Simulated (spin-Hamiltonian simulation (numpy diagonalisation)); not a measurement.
# Muon spin polarisation beside ¹⁹F nuclei

Without an applied field, a muon's spin precesses in the fields of nearby nuclear moments. The curve is computed for a muon at rest with two ¹⁹F nuclei on opposite sides, both 1.00 Å away, averaged over a powder.

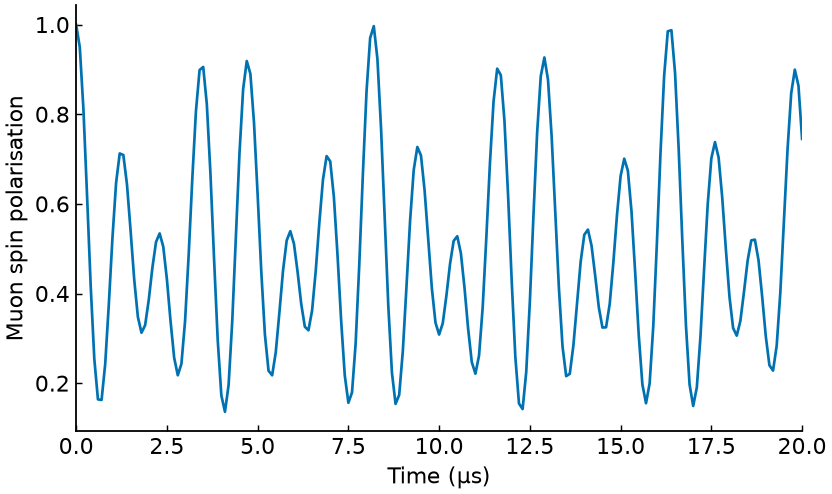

The polarisation first falls to 0.16 at 0.7 µs. The beat pattern contains several frequencies, the strongest near 0.86 and 0.61 MHz. They scale with the dipolar frequency (μ₀/4π) h γ_μ γ_n / r³, 0.360 MHz for the ¹⁹F nuclei, and so with 1/r³: with all distances 1 % longer the oscillation would be about 3 % slower. For this arrangement of nuclei a share of 0.49 doesn't oscillate.
